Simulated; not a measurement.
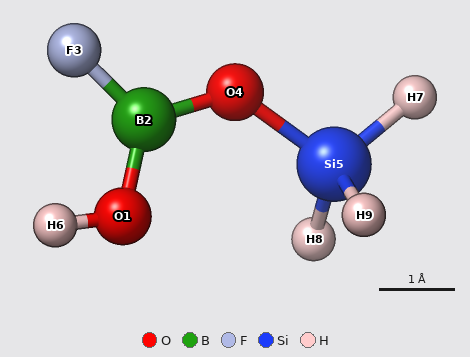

*The input geometry (ball-and-stick view, seen at a tilt; atoms are numbered from 1 in the order of the input).*

Bond lengths as drawn: B–F 1.34 Å, B–O 1.35 to 1.36 Å, H–O 0.96 Å, H–Si 1.48 to 1.49 Å and O–Si 1.67 Å.

## Nudged elastic band of BSiH4O2F

- system: BSiH4O2F
- method: RKS PBE0/6-31G*

It belongs to a series of runs on one base structure; here: band between the two ends. Figures and captions count atoms from 1; the log counts them from 0 in places.

Input
```yaml
crystal:
  periodic: [false, false, false]
  atoms:
    - { symbol: O, position_ang: [-1.580626, 0.52515, 0.37062] }
    - { symbol: B, position_ang: [-0.377785, 1.164208, 0.351103] }
    - { symbol: F, position_ang: [-0.300934, 2.459025, 0.668476] }
    - { symbol: O, position_ang: [0.752187, 0.504866, 0.009352] }
    - { symbol: Si, position_ang: [0.918387, -1.102761, -0.416205] }
    - { symbol: H, position_ang: [-2.299676, 1.112899, 0.630823] }
    - { symbol: H, position_ang: [2.36278, -1.313423, -0.684534] }
    - { symbol: H, position_ang: [0.132602, -1.407047, -1.641755] }
    - { symbol: H, position_ang: [0.481566, -1.989117, 0.695019] }
basis:
  gaussian: { orbitals: "6-31G*" }
hamiltonian:
  xc: pbe0
neb:
  order_check: false
  images: 7
  f_tol: 0.05
  max_iterations: 60
  final_atoms:
    - { symbol: O, position_ang: [-1.46381327, 0.93672411, 1.03644962] }
    - { symbol: B, position_ang: [-0.43087577, 1.37935954, 0.27215867] }
    - { symbol: F, position_ang: [-0.29333705, 2.69262857, 0.14728338] }
    - { symbol: O, position_ang: [0.46969324, 0.5845332, -0.37298681] }
    - { symbol: Si, position_ang: [0.76991058, -1.03635648, -0.51790956] }
    - { symbol: H, position_ang: [-1.51576586, -0.02463036, 1.08427668] }
    - { symbol: H, position_ang: [2.09248932, -1.35164703, 0.07610178] }
    - { symbol: H, position_ang: [0.74403934, -1.41545738, -1.95167719] }
    - { symbol: H, position_ang: [-0.28383953, -1.81135418, 0.20920244] }
  initial_path:
    images:
      - { positions_ang: [[-1.580626, 0.52515, 0.37062], [-0.377785, 1.164208, 0.351103], [-0.300934, 2.459025, 0.668476], [0.752187, 0.504866, 0.009352], [0.918387, -1.102761, -0.416205], [-2.299676, 1.112899, 0.630823], [2.36278, -1.313423, -0.684534], [0.132602, -1.407047, -1.641755], [0.481566, -1.989117, 0.695019]] }
      - { positions_ang: [[-1.64710653, 0.63980277, 0.47456925], [-0.4299836, 1.17588466, 0.3023239], [-0.15311425, 2.39792032, 0.66743138], [0.52497773, 0.49842734, -0.25657891], [0.83638563, -1.0648353, -0.44453486], [-1.91335857, 0.84947749, 0.72831834], [2.2269426, -1.12853273, -0.44974014], [0.35805706, -1.48619357, -1.65233895], [0.28570093, -1.928151, 0.61344899]] }
      - { positions_ang: [[-1.71358707, 0.75445554, 0.5785185], [-0.4821822, 1.18756133, 0.25354479], [-0.00529451, 2.33681565, 0.66638677], [0.29776847, 0.49198868, -0.52250981], [0.75438426, -1.02690959, -0.47286472], [-1.52704114, 0.58605599, 0.82581368], [2.0911052, -0.94364245, -0.21494627], [0.58351212, -1.56534013, -1.66292291], [0.08983586, -1.86718501, 0.53187897]] }
      - { positions_ang: [[-1.7800676, 0.8691083, 0.68246776], [-0.5343808, 1.19923799, 0.20476569], [0.14252524, 2.27571097, 0.66534215], [0.0705592, 0.48555003, -0.78844072], [0.67238289, -0.98898389, -0.50119458], [-1.1407237, 0.32263448, 0.92330901], [1.9552678, -0.75875218, 0.01984759], [0.80896717, -1.6444867, -1.67350686], [-0.10602921, -1.80621901, 0.45030896]] }
      - { positions_ang: [[-1.84654814, 0.98376107, 0.78641701], [-0.5865794, 1.21091466, 0.15598658], [0.29034498, 2.21460629, 0.66429754], [-0.15665006, 0.47911137, -1.05437162], [0.59038152, -0.95105818, -0.52952445], [-0.75440627, 0.05921298, 1.02080435], [1.81943041, -0.57386191, 0.25464146], [1.03442223, -1.72363327, -1.68409081], [-0.30189427, -1.74525302, 0.36873895]] }
      - { positions_ang: [[-1.75086442, 0.97200183, 0.84892516], [-0.54765349, 1.25302588, 0.1850296], [0.14442447, 2.33411186, 0.535044], [-6.424e-05, 0.50546683, -0.88402542], [0.63526379, -0.97238275, -0.52662072], [-0.94474617, 0.03825214, 1.03667243], [1.88769513, -0.76830819, 0.21000654], [0.96182651, -1.6465893, -1.75098741], [-0.29738059, -1.76177831, 0.32885482]] }
      - { positions_ang: [[-1.6551807, 0.96024259, 0.91143331], [-0.50872758, 1.2951371, 0.21407262], [-0.00149604, 2.45361743, 0.40579046], [0.15652159, 0.53182229, -0.71367922], [0.68014605, -0.99370733, -0.523717], [-1.13508606, 0.01729131, 1.05254052], [1.95595986, -0.96275447, 0.16537162], [0.88923079, -1.56954532, -1.817884], [-0.2928669, -1.7783036, 0.28897069]] }
      - { positions_ang: [[-1.55949698, 0.94848335, 0.97394147], [-0.46980168, 1.33724832, 0.24311565], [-0.14741655, 2.573123, 0.27653692], [0.31310741, 0.55817775, -0.54333301], [0.72502831, -1.0150319, -0.52081328], [-1.32542596, -0.00366953, 1.0684086], [2.02422459, -1.15720075, 0.1207367], [0.81663507, -1.49250135, -1.8847806], [-0.28835321, -1.79482889, 0.24908657]] }
      - { positions_ang: [[-1.46381327, 0.93672411, 1.03644962], [-0.43087577, 1.37935954, 0.27215867], [-0.29333705, 2.69262857, 0.14728338], [0.46969324, 0.5845332, -0.37298681], [0.76991058, -1.03635648, -0.51790956], [-1.51576586, -0.02463036, 1.08427668], [2.09248932, -1.35164703, 0.07610178], [0.74403934, -1.41545738, -1.95167719], [-0.28383953, -1.81135418, 0.20920244]] }
```

Machine: 2 threads of AMD EPYC (Zen 4), 16 GiB of memory available, shared host.

Command:
```bash
dft run input.yaml --threads 2 --pin off --max-ram 3072MiB --backend cpu --events-out ev --progress --plain --runs-dir out
```

Output
```
Engine: dft, x86_64-unknown-linux-gnu
Functional definition: PBE0
  parameter a = 0.25
  parameter kappa = 0.804
  parameter beta = 0.06672455060314922
  exchange = (1 - a)*pbe_x(kappa = kappa, mu = beta*pi^2/3) + a*exact_x
  correlation = pbe_c(beta = beta)
879 factors; integrals over basis functions are off by at most 7.0e-4 eV
mean field evaluation 1: about -15417.6528 eV, gradient 5.9e1 eV
mean field evaluation 2: about -15412.0820 eV, gradient 8.2e1 eV
mean field evaluation 4: about -15423.2877 eV, gradient 2.9e0 eV
mean field evaluation 8: about -15423.3248 eV, gradient 2.1e-1 eV
mean field -15423.32489336 eV, -566.7967355258 hartree, gradient 3.2e-5 eV, S^2 0.000000; 0 other end points of the search recorded, 0 dependent functions left out
the calculation of the forces begins
reference -15423.32491705 eV, -566.7967363965 hartree; 24, 24 occupied and 63, 63 virtual orbitals, 879 factors
879 factors; integrals over basis functions are off by at most 7.3e-4 eV
mean field evaluation 16: about -15417.4571 eV, gradient 6.0e1 eV
mean field -15423.20904014 eV, -566.7924779986 hartree, gradient 3.4e-5 eV, S^2 0.000000; 0 other end points of the search recorded, 0 dependent functions left out
[... from here on the field's lines of each further geometry are left out, up to the last ...]
NEB iter   1: max|band force component| = 4.094e2 eV/Å  barrier→ = 71.0462 eV  barrier← = 70.9303 eV  Δτ_max = 0.1948 Å  (230 SCF iters)
NEB iter   2: max|band force component| = 1.122e2 eV/Å  barrier→ = 20.5624 eV  barrier← = 20.4466 eV  Δτ_max = 0.2000 Å  (210 SCF iters)
NEB iter   3: max|band force component| = 7.053e1 eV/Å  barrier→ = 12.0422 eV  barrier← = 11.9264 eV  Δτ_max = 0.1991 Å  (212 SCF iters)
NEB iter   4: max|band force component| = 3.696e1 eV/Å  barrier→ = 5.1817 eV  barrier← = 5.0658 eV  Δτ_max = 0.2000 Å  (219 SCF iters)
NEB iter   5: max|band force component| = 1.849e1 eV/Å  barrier→ = 2.1654 eV  barrier← = 2.0496 eV  Δτ_max = 0.1966 Å  (215 SCF iters)
NEB iter   6: max|band force component| = 7.160e0 eV/Å  barrier→ = 0.8958 eV  barrier← = 0.7799 eV  Δτ_max = 0.2000 Å  (208 SCF iters)
NEB iter   7: max|band force component| = 1.046e1 eV/Å  barrier→ = 1.8013 eV  barrier← = 1.6855 eV  Δτ_max = 0.0997 Å  (201 SCF iters)
NEB iter   8: max|band force component| = 8.997e0 eV/Å  barrier→ = 1.4591 eV  barrier← = 1.3432 eV  Δτ_max = 0.1969 Å  (196 SCF iters)
NEB iter   9: max|band force component| = 2.803e0 eV/Å  barrier→ = 0.7318 eV  barrier← = 0.6159 eV  Δτ_max = 0.1983 Å  (200 SCF iters)
NEB iter  10: max|band force component| = 2.064e0 eV/Å  barrier→ = 0.4862 eV  barrier← = 0.3703 eV  Δτ_max = 0.1927 Å  (196 SCF iters)
NEB iter  11: max|band force component| = 1.631e0 eV/Å  barrier→ = 0.5306 eV  barrier← = 0.4148 eV  Δτ_max = 0.1983 Å  (194 SCF iters)
NEB iter  12: max|band force component| = 8.972e-1 eV/Å  barrier→ = 0.4048 eV  barrier← = 0.2889 eV  Δτ_max = 0.1978 Å  (194 SCF iters)
NEB iter  13: max|band force component| = 1.153e0 eV/Å  barrier→ = 0.5094 eV  barrier← = 0.3936 eV  Δτ_max = 0.0986 Å  (194 SCF iters)
NEB iter  14: max|band force component| = 6.408e-1 eV/Å  barrier→ = 0.4601 eV  barrier← = 0.3442 eV  Δτ_max = 0.0990 Å  (196 SCF iters)
NEB iter  15: max|band force component| = 5.321e-1 eV/Å  barrier→ = 0.4543 eV  barrier← = 0.3385 eV  Δτ_max = 0.0912 Å  (193 SCF iters)
NEB iter  16: max|band force component| = 3.441e-1 eV/Å  barrier→ = 0.4288 eV  barrier← = 0.3130 eV  CI = image 4  Δτ_max = 0.0390 Å  (184 SCF iters)
NEB iter  17: max|band force component| = 1.575e-1 eV/Å  barrier→ = 0.4246 eV  barrier← = 0.3088 eV  CI = image 4  Δτ_max = 0.0708 Å  (185 SCF iters)
NEB iter  18: max|band force component| = 1.721e-1 eV/Å  barrier→ = 0.4200 eV  barrier← = 0.3042 eV  CI = image 4  Δτ_max = 0.0356 Å  (186 SCF iters)
NEB iter  19: max|band force component| = 2.994e-1 eV/Å  barrier→ = 0.4158 eV  barrier← = 0.2999 eV  CI = image 4  Δτ_max = 0.0177 Å  (181 SCF iters)
NEB iter  20: max|band force component| = 1.074e-1 eV/Å  barrier→ = 0.4139 eV  barrier← = 0.2981 eV  CI = image 4  Δτ_max = 0.0178 Å  (188 SCF iters)
NEB iter  21: max|band force component| = 9.564e-2 eV/Å  barrier→ = 0.4124 eV  barrier← = 0.2966 eV  CI = image 4  Δτ_max = 0.0177 Å  (196 SCF iters)
NEB iter  22: max|band force component| = 8.333e-2 eV/Å  barrier→ = 0.4111 eV  barrier← = 0.2952 eV  CI = image 4  Δτ_max = 0.0177 Å  (197 SCF iters)
NEB iter  23: max|band force component| = 6.971e-2 eV/Å  barrier→ = 0.4099 eV  barrier← = 0.2941 eV  CI = image 4  Δτ_max = 0.0177 Å  (185 SCF iters)
NEB iter  24: max|band force component| = 5.642e-2 eV/Å  barrier→ = 0.4089 eV  barrier← = 0.2931 eV  CI = image 4  Δτ_max = 0.0177 Å  (171 SCF iters)
NEB iter  25: max|band force component| = 4.507e-2 eV/Å  barrier→ = 0.4081 eV  barrier← = 0.2923 eV  CI = image 4  Δτ_max = 0.0354 Å  (174 SCF iters)
NEB iter  26: max|band force component| = 7.072e-2 eV/Å  barrier→ = 0.4069 eV  barrier← = 0.2911 eV  CI = image 4  Δτ_max = 0.0709 Å  (29 SCF iters)
NEB iter  27: max|band force component| = 6.401e-2 eV/Å  barrier→ = 0.4065 eV  barrier← = 0.2906 eV  CI = image 4  Δτ_max = 0.0531 Å  (193 SCF iters)
NEB iter  28: max|band force component| = 6.254e-2 eV/Å  barrier→ = 0.4064 eV  barrier← = 0.2905 eV  CI = image 4  Δτ_max = 0.0183 Å  (195 SCF iters)
the calculation of the forces begins
reference -15423.20596464 eV, -566.7923649759 hartree; 24, 24 occupied and 63, 63 virtual orbitals, 879 factors
879 factors; integrals over basis functions are off by at most 7.2e-4 eV
mean field -15422.91856345 eV, -566.7818031771 hartree, gradient 9.7e-6 eV, S^2 0.000000; 1 other end points of the search recorded, 0 dependent functions left out
the calculation of the forces begins
reference -15422.91858691 eV, -566.7818040391 hartree; 24, 24 occupied and 63, 63 virtual orbitals, 879 factors
NEB iter  29: max|band force component| = 4.908e-2 eV/Å  barrier→ = 0.4063 eV  barrier← = 0.2905 eV  CI = image 4  Δτ_max = 0.0000 Å  (342 SCF iters)
```

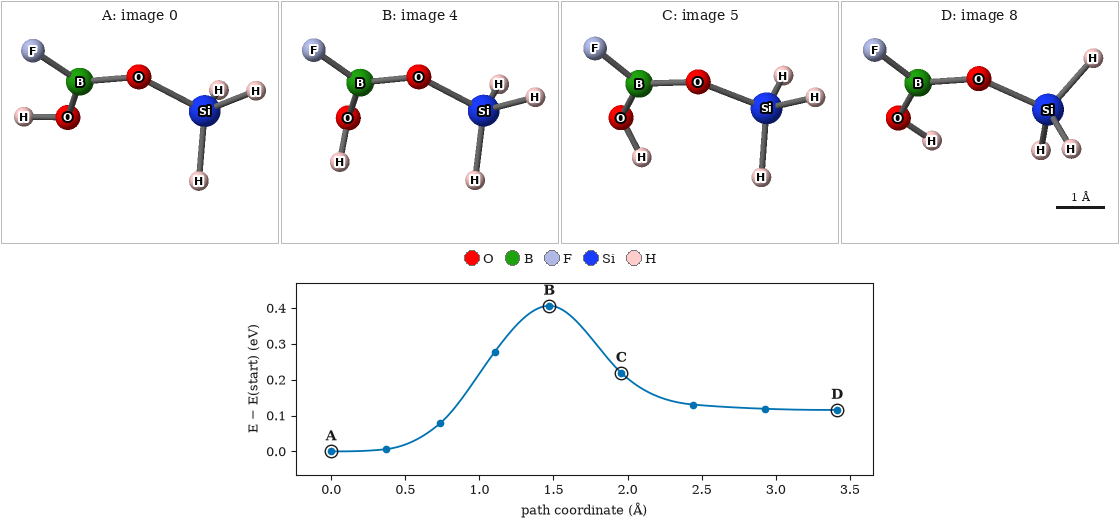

*Images of the last band (counted from 0; ball-and-stick, seen at a tilt) above the energy along the path; the line is a cubic interpolation that uses the forces.*

The highest image is number 4, 0.406 eV above the start and 0.290 eV above the end (the climbing image); the end lies 0.116 eV above the start. The path is 3.41 Å long. The band converged in 29 iterations.

```
Total energy: -15422.91858691 eV, -566.7818040391 hartree
Atom 0 at    -1.629360     0.649936     0.218179 Å, force    -0.003497    -0.001593    -0.005876 eV/Å
Atom 1 at    -0.407538     1.284102     0.211697 Å, force     0.003813     0.005757     0.004750 eV/Å
Atom 2 at    -0.346801     2.598131     0.395655 Å, force     0.001142    -0.000335    -0.002333 eV/Å
Atom 3 at     0.754054     0.630882    -0.044806 Å, force    -0.007428    -0.008798    -0.002338 eV/Å
Atom 4 at     0.864172    -1.003702    -0.391430 Å, force    -0.005535    -0.000833     0.017732 eV/Å
Atom 5 at    -1.906141     0.246547     1.045914 Å, force     0.003060     0.001624     0.003143 eV/Å
Atom 6 at     2.311610    -1.317405    -0.472112 Å, force    -0.001049     0.002889    -0.012323 eV/Å
Atom 7 at     0.197892    -1.323291    -1.680000 Å, force     0.011035     0.002486    -0.004440 eV/Å
Atom 8 at     0.250614    -1.811401     0.699801 Å, force    -0.001541    -0.001198     0.001685 eV/Å
Dipole moment:    -0.093961    -0.437023     0.243141 e Å
this run last wrote the band of iteration 29 to [file]; this run last wrote the band within `neb.f_tol` of iteration 25 to [file]
```

The last band as extended XYZ (Å, eV, eV/Å)
```
9
Properties=species:S:1:pos:R:3:forces:R:3 image=0 energy=-15423.32489
O    -1.5806    0.5252    0.3706    0.0059   0.0006   0.0058
B    -0.3778    1.1642    0.3511    0.0020   0.0002  -0.0181
F    -0.3009    2.4590    0.6685   -0.0091  -0.0023   0.0051
O     0.7522    0.5049    0.0094   -0.0001  -0.0097   0.0068
Si    0.9184   -1.1028   -0.4162   -0.0047   0.0163  -0.0015
H    -2.2997    1.1129    0.6308    0.0034   0.0045   0.0005
H     2.3628   -1.3134   -0.6845   -0.0048  -0.0037  -0.0002
H     0.1326   -1.4070   -1.6418    0.0050  -0.0027   0.0043
H     0.4816   -1.9891    0.6950    0.0024  -0.0032  -0.0026
9
Properties=species:S:1:pos:R:3:forces:R:3 image=1 energy=-15423.31875
O    -1.5260    0.4714    0.4660   -0.0082   0.0084   0.0179
B    -0.3680    1.1735    0.3154   -0.0044  -0.0030   0.0070
F    -0.3347    2.4820    0.5771    0.0006  -0.0034   0.0011
O     0.7595    0.5514   -0.0987   -0.0160  -0.0161   0.0060
Si    0.9015   -1.0807   -0.4410    0.0263  -0.0059   0.0068
H    -2.2489    1.0193    0.7926   -0.0127   0.0311  -0.0181
H     2.3534   -1.3583   -0.5689    0.0100   0.0102  -0.0190
H     0.2158   -1.4030   -1.7206   -0.0012  -0.0078   0.0051
H     0.3357   -1.9018    0.6611    0.0056  -0.0135  -0.0068
9
Properties=species:S:1:pos:R:3:forces:R:3 image=2 energy=-15423.24598
O    -1.4647    0.4342    0.3778    0.0465  -0.1228   0.1262
B    -0.3425    1.2035    0.2710    0.0185  -0.0360   0.0806
F    -0.3456    2.4997    0.5814   -0.0509  -0.0648   0.0426
O     0.8010    0.6160   -0.1531   -0.0225  -0.0150  -0.0618
Si    0.8652   -1.0370   -0.4446    0.0546  -0.0097  -0.0266
H    -2.1557    0.7795    0.9493   -0.1320   0.2771  -0.1072
H     2.3032   -1.3844   -0.5441    0.0365   0.0067  -0.0393
H     0.1759   -1.3496   -1.7234    0.0093  -0.0394  -0.0046
H     0.2516   -1.8081    0.6687    0.0401   0.0038  -0.0099
9
Properties=species:S:1:pos:R:3:forces:R:3 image=3 energy=-15423.04665
O    -1.5265    0.4977    0.2269    0.1617  -0.2756   0.0333
B    -0.3739    1.2433    0.2380    0.0241  -0.0659  -0.0243
F    -0.3691    2.5435    0.5187   -0.0801  -0.0835   0.1398
O     0.7932    0.6427   -0.0947    0.0488   0.0261  -0.1068
Si    0.8672   -1.0053   -0.4138    0.0106   0.0077   0.0029
H    -2.0584    0.4868    1.0255   -0.2313   0.3852   0.0020
H     2.3112   -1.3386   -0.4814    0.0158   0.0003  -0.0387
H     0.2063   -1.3102   -1.7084    0.0216  -0.0249  -0.0143
H     0.2386   -1.8061    0.6721    0.0287   0.0306   0.0062
9
Properties=species:S:1:pos:R:3:forces:R:3 image=4 energy=-15422.91856
O    -1.6294    0.6499    0.2182   -0.0035  -0.0016  -0.0059
B    -0.4075    1.2841    0.2117    0.0038   0.0058   0.0047
F    -0.3468    2.5981    0.3957    0.0011  -0.0003  -0.0023
O     0.7541    0.6309   -0.0448   -0.0074  -0.0088  -0.0023
Si    0.8642   -1.0037   -0.3914   -0.0055  -0.0008   0.0177
H    -1.9061    0.2465    1.0459    0.0031   0.0016   0.0031
H     2.3116   -1.3174   -0.4721   -0.0010   0.0029  -0.0123
H     0.1979   -1.3233   -1.6800    0.0110   0.0025  -0.0044
H     0.2506   -1.8114    0.6998   -0.0015  -0.0012   0.0017
9
Properties=species:S:1:pos:R:3:forces:R:3 image=5 energy=-15423.10587
O    -1.6927    0.8618    0.4067   -0.0595   0.2107   0.2202
B    -0.4233    1.3362    0.2496   -0.0206   0.0473   0.0402
F    -0.2819    2.6541    0.2987    0.0470   0.0629  -0.1361
O     0.6959    0.5924    0.0227   -0.0893  -0.0519   0.0375
Si    0.8570   -1.0137   -0.3770   -0.0094  -0.0061   0.0497
H    -1.7913    0.0043    0.8272    0.1386  -0.2443  -0.1969
H     2.3045   -1.3262   -0.4287   -0.0036   0.0120  -0.0041
H     0.2145   -1.3020   -1.6872    0.0178   0.0047   0.0003
H     0.2059   -1.8530    0.6710   -0.0208  -0.0354  -0.0108
9
Properties=species:S:1:pos:R:3:forces:R:3 image=6 energy=-15423.19415
O    -1.6392    0.9100    0.6937   -0.0126   0.0080   0.0295
B    -0.4296    1.3691    0.2757    0.0272   0.0111  -0.0037
F    -0.2684    2.6853    0.2427   -0.0077  -0.0001  -0.0061
O     0.6233    0.5928   -0.1098   -0.0264  -0.0147  -0.0051
Si    0.8298   -1.0239   -0.4102    0.0114   0.0077  -0.0035
H    -1.6916   -0.0491    0.7678    0.0144  -0.0074  -0.0069
H     2.2676   -1.3481   -0.2614   -0.0011   0.0010   0.0131
H     0.3649   -1.3556   -1.7825    0.0068  -0.0081  -0.0065
H     0.0318   -1.8265    0.5668   -0.0120   0.0025  -0.0108
9
Properties=species:S:1:pos:R:3:forces:R:3 image=7 energy=-15423.20594
O    -1.5625    0.9215    0.8730    0.0025   0.0002   0.0041
B    -0.4305    1.3767    0.2738   -0.0029   0.0024   0.0063
F    -0.2777    2.6920    0.1976   -0.0020  -0.0003  -0.0050
O     0.5541    0.5928   -0.2504    0.0036  -0.0037  -0.0067
Si    0.8031   -1.0294   -0.4664   -0.0035  -0.0061  -0.0028
H    -1.6082   -0.0400    0.9238    0.0023  -0.0011   0.0057
H     2.1979   -1.3589   -0.0876   -0.0015   0.0031   0.0059
H     0.5509   -1.3977   -1.8825    0.0075   0.0019  -0.0053
H    -0.1386   -1.8033    0.4016   -0.0059   0.0037  -0.0023
9
Properties=species:S:1:pos:R:3:forces:R:3 image=8 energy=-15423.20904
O    -1.4638    0.9367    1.0365    0.0036  -0.0044  -0.0041
B    -0.4309    1.3794    0.2722    0.0102  -0.0068  -0.0075
F    -0.2933    2.6926    0.1473   -0.0037   0.0039   0.0008
O     0.4697    0.5845   -0.3730   -0.0017  -0.0003   0.0051
Si    0.7699   -1.0364   -0.5179   -0.0040   0.0095   0.0036
H    -1.5158   -0.0246    1.0843   -0.0021  -0.0033   0.0019
H     2.0925   -1.3516    0.0761    0.0018  -0.0022  -0.0002
H     0.7440   -1.4155   -1.9517   -0.0017   0.0001  -0.0014
H    -0.2838   -1.8114    0.2092   -0.0024   0.0035   0.0018
```

Results in brief

```tsv
quantity	value
outcome	converged
highest image above the start	0.406 eV
highest image above the end	0.290 eV
wall time	3.9 min (CPU time 7.4 min)
peak memory	0.21 GiB
```

Remarks

Whether the highest image is a saddle point, and of what order, was not checked.
